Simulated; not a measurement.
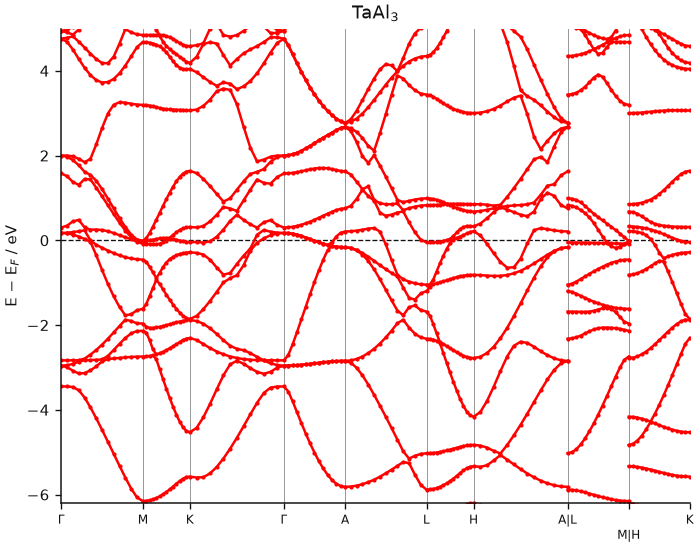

Band structure. Energies are counted from the Fermi level.

**Which Bravais lattice do the labels of the path belong to?**

A hexagonal (primitive) lattice: the path Γ–M–K–Γ–A–L–H–A|L–M|H–K runs through the special points of its Brillouin zone.

System: TaAl₃, space group P-6m2 (No. 187), 4 atoms in the cell.

```
Ta Al
1.0
     4.49230    0.00000    0.00000
    -2.24615    3.89045    0.00000
     0.00000    0.00000    5.18965
Ta Al
1 3
Direct
  0.66667 0.33333 0.50000
  0.33333 0.66667 0.75343
  0.33333 0.66667 0.24657
  0.00000 0.00000 0.50000
```

Level of theory: DFT PBE, scalar-relativistic, plane waves, PAW, no spin polarisation, 12×12×10 k mesh, 420 eV cutoff, Gaussian smearing of 0.1 eV.

**Metal, semiconductor or insulator?**

A metal: bands cross the Fermi level along this path.

The structure is an invented one, so it need not be a known or stable phase. Spin-orbit coupling is left out, which matters for Ta.

Cost: the PBE single point behind this (4 atoms in its input) took 88 s (wall time) on one thread of Intel Xeon at 2.7 GHz, with a peak memory of 0.54 GiB. The host was shared, and the program was a development build.
